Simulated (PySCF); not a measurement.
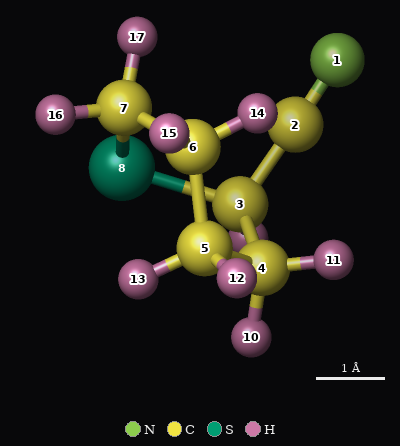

The structure (ball-and-stick view, seen at a tilt; atoms are numbered from 1 in the order of the input). Bond lengths as drawn: C–C 1.44 to 1.54 Å, C–H 1.09 Å, C–N 1.14 Å and C–S 1.83 to 1.84 Å.

## C₆H₉NS: single-point calculation

The run: single-point calculation of C₆H₉NS. Method and program: PBE0/pcSseg-1 single-point energy, gas phase (PySCF 2.14.0).

The geometry comes from this level: GFN2-xTB.

**The program's output**
```
coarse grid: 14784 points
cycle   1  E = -686.3317133110  dE =  1.062e+00  |g| = 4.766e-01  |ddm| = 3.838e+00
cycle   2  E = -686.1900033816  dE =  1.417e-01  |g| = 9.448e-01  |ddm| = 1.211e+00
cycle   3  E = -686.3858479720  dE = -1.958e-01  |g| = 1.347e-01  |ddm| = 7.840e-01
cycle   4  E = -686.3896877701  dE = -3.840e-03  |g| = 4.769e-02  |ddm| = 1.342e-01
cycle   5  E = -686.3901911533  dE = -5.034e-04  |g| = 1.000e-02  |ddm| = 5.554e-02
cycle   6  E = -686.3902155287  dE = -2.438e-05  |g| = 2.795e-03  |ddm| = 1.712e-02
cycle   7  E = -686.3902171858  dE = -1.657e-06  |g| = 7.867e-04  |ddm| = 3.148e-03
final grid: 138336 points
cycle   8  E = -686.4413820802  dE = -4.763e-05  |g| = 8.712e-03  |ddm| = 4.052e-02
cycle   9  E = -686.4413685069  dE =  1.357e-05  |g| = 1.139e-02  |ddm| = 1.890e-02
cycle  10  E = -686.4414011504  dE = -3.264e-05  |g| = 8.688e-04  |ddm| = 1.220e-02
cycle  11  E = -686.4414012739  dE = -1.234e-07  |g| = 5.133e-04  |ddm| = 1.352e-03
cycle  12  E = -686.4414013257  dE = -5.181e-08  |g| = 1.375e-04  |ddm| = 4.153e-04
cycle  13  E = -686.4414013297  dE = -3.962e-09  |g| = 3.767e-05  |ddm| = 1.262e-04
cycle  14  E = -686.4414013300  dE = -3.408e-10  |g| = 6.088e-06  |ddm| = 3.901e-05
```

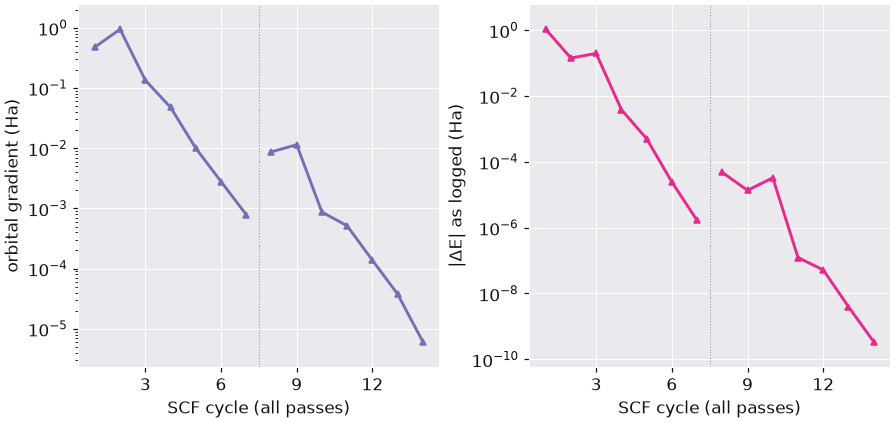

Convergence of the self-consistent field: orbital gradient and size of the energy change against the SCF cycle. The dotted line marks the change from a coarse to the final integration grid. The first 7 cycles use a coarse grid, the final grid takes over at cycle 8, and the field converges after 14 cycles in all.

```
converged SCF energy = -686.4414013300
```

This output came from the following input.

**Input file**
```
{"job": {"kind": "sp", "xc": "PBE0", "basis": "pcSseg-1", "pop": false}, "charge": 0, "multiplicity": 1}
N      2.025609     1.349389     1.702570
C      1.763834     0.850954     0.706554
C      1.395741     0.245533    -0.544256
C      0.820622    -1.169690    -0.371342
C     -0.703146    -1.162608    -0.214488
C     -1.161862     0.003368     0.659342
C     -1.124272     1.323911    -0.105144
S      0.195588     1.366338    -1.370273
H      2.272115     0.241969    -1.198258
H      1.092164    -1.774070    -1.238041
H      1.280658    -1.619584     0.512946
H     -1.017183    -2.109408     0.226185
H     -1.174786    -1.076633    -1.195899
H     -0.523157     0.065083     1.543200
H     -2.184777    -0.164948     1.001607
H     -2.042581     1.478234    -0.671793
H     -0.974156     2.169951     0.565985
```

The first line tells a small driver script what to run in PySCF; the rest is the geometry in Å.

Command:
```bash
OMP_NUM_THREADS=1 python <driver script> task.json out
```

**Summary**

| quantity | value |
| --- | --- |
| outcome | converged |
| total energy | −686.441401 hartree |
| HOMO | −6.87 eV |
| LUMO | 0.00 eV |
| dipole moment | 3.63 D |
| hardware | 1 CPU thread, shared host |
| wall time | 13 s |
| peak memory | 0.7 GiB |

Hardware: one thread of Arm Neoverse V1. The machine was shared with other jobs.
